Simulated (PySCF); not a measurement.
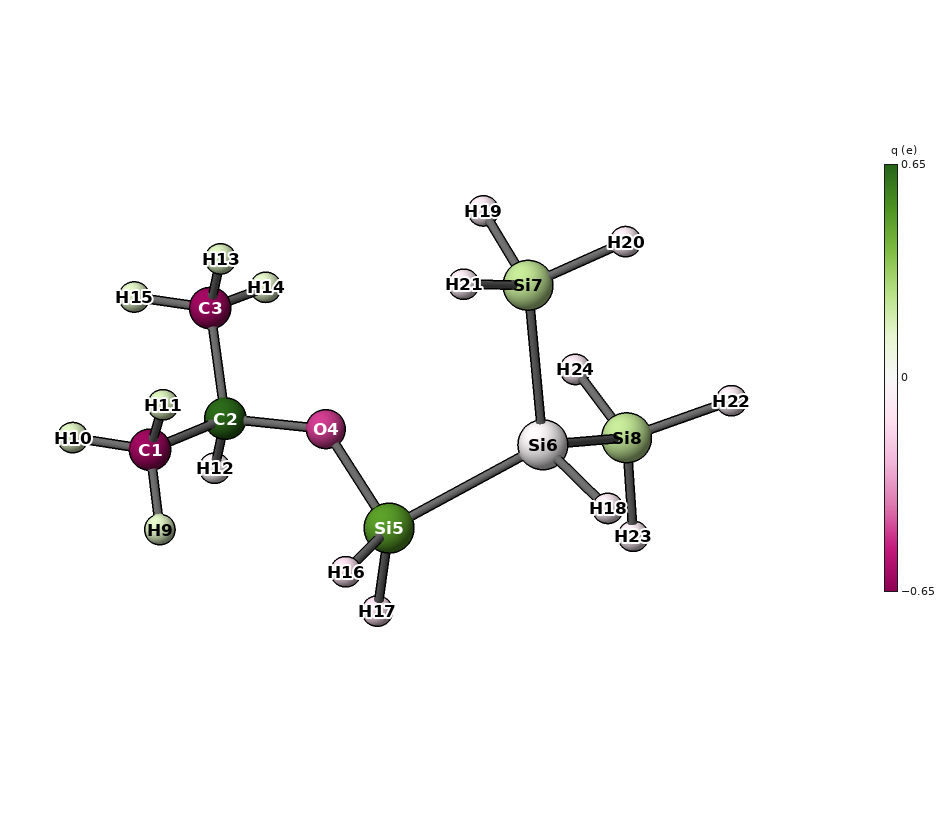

Atoms are coloured by their ESP-fitted charges. The geometry was computed by an optimisation with GFN2-xTB. No frequency run is at hand to confirm it as a minimum. Level of theory: PBE0/pcSseg-1, gas phase (PySCF 2.14.0).

Give the ESP-fitted charges atom by atom.

```tsv
atom	value (e)
C1	−0.61
C2	0.63
C3	−0.61
O4	−0.47
Si5	0.48
Si6	−0.02
Si7	0.23
Si8	0.23
H9	0.15
H10	0.15
H11	0.16
H12	−0.03
H13	0.16
H14	0.14
H15	0.15
H16	−0.12
H17	−0.13
H18	−0.07
H19	−0.07
H20	−0.07
H21	−0.07
H22	−0.07
H23	−0.08
H24	−0.08
```

The geometry is semi-empirical. Around Si such bond lengths and angles can be off by a tenth of an ångström or more and by several degrees, and values that hang on the shape move with them.

Cost: the PBE0/pcSseg-1 NMR shielding run behind this (24 atoms in its input) took 75 s (wall time) on one thread (processor not recorded).
